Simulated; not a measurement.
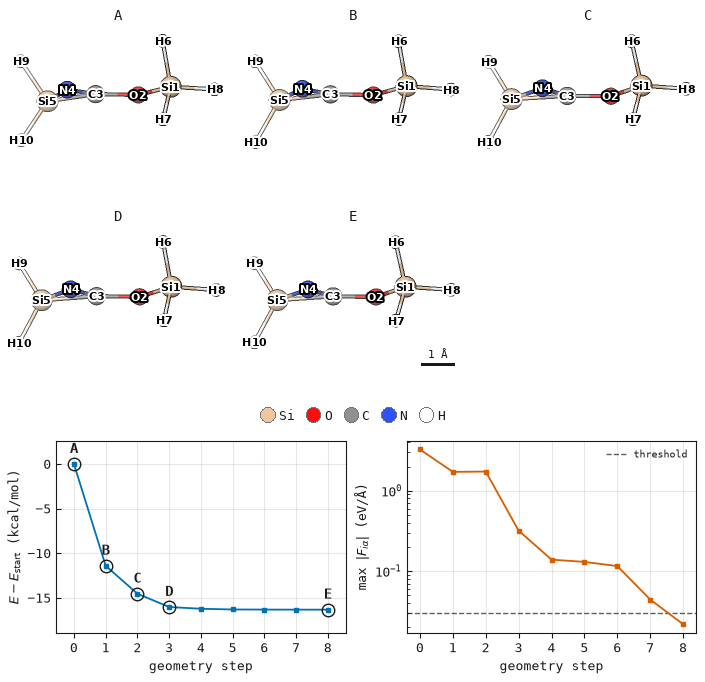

Frames of a relaxation of CH$_{5}$NOSi$_{2}$ (coarse preliminary run), marked on the history of the run. A ball-and-stick model, seen at a tilt.

The start comes from a force field.

Theory: RKS PBE-D4/def2-SVP.

Input file:
```yaml
crystal:
  periodic: [false, false, false]
  atoms:
    - {symbol: Si, position_ang: [-1.192900, -1.624900, -0.256400]}
    - {symbol: O, position_ang: [0.114000, -0.910200, 0.400400]}
    - {symbol: C, position_ang: [0.446400, 0.349100, 0.182300]}
    - {symbol: N, position_ang: [0.071300, 1.321000, -0.472500]}
    - {symbol: Si, position_ang: [1.624700, 1.578000, 0.502600]}
    - {symbol: H, position_ang: [-2.465100, -0.876800, 0.214100]}
    - {symbol: H, position_ang: [-1.123800, -1.590200, -1.745900]}
    - {symbol: H, position_ang: [-1.284700, -2.976500, 0.173700]}
    - {symbol: H, position_ang: [1.284400, 2.700600, 1.503000]}
    - {symbol: H, position_ang: [2.608800, 1.978900, -0.498500]}
basis:
  gaussian: {orbitals: def2-SVP}
hamiltonian: {xc: pbe, dispersion: d4}
relax: {f_tol: 0.03, max_steps: 200}
```

Run as
```bash
dft run in.yaml --threads 4 --pin off --events-out ev --progress --plain --max-ram 10444MiB
```

**What happens along the run?**

Si5 moves most after the best rigid fit: 0.27 Å. By element the largest moves are Si 0.27 Å, N 0.19 Å, C 0.16 Å, O 0.15 Å, H 0.11 Å. Some distances before and after: Si1–O2 1.628 → 1.745 Å, Si1–H8 1.421 → 1.496 Å, C3–Si5 1.732 → 1.804 Å, C3–N4 1.230 → 1.294 Å. Bond angles that change, for instance: N4–Si5–H10 104.0° → 118.4°, O2–C3–Si5 144.8° → 158.8°, N4–Si5–H9 104.9° → 118.4°. The energy falls by 16.3 kcal/mol in 8 geometry steps. Largest force component: 3.3 eV/Å at the start, 0.022 eV/Å at the end. Cost: 13 s on 4 threads of Arm Neoverse V1, on a shared host. From step 0 to 1: Si and H atoms move most (0.12 Å), energy −11.4 kcal/mol. From step 1 to 2: C3 moves most (0.20 Å), energy −3.13 kcal/mol. From step 2 to 3: C3 moves most (0.10 Å), energy −1.49 kcal/mol. From step 3 to 8: H7 moves most (0.10 Å), energy −0.30 kcal/mol.

| step | E − E(0), kcal/mol | largest force component, eV/Å |
| --- | --- | --- |
| 0 | 0.00 | 3.2562 |
| 1 | -11.40 | 1.7156 |
| 2 | -14.53 | 1.7306 |
| 3 | -16.01 | 0.3184 |
| 4 | -16.21 | 0.1388 |
| 5 | -16.29 | 0.1301 |
| 6 | -16.31 | 0.1154 |
| 7 | -16.31 | 0.0443 |
| 8 | -16.32 | 0.0218 |
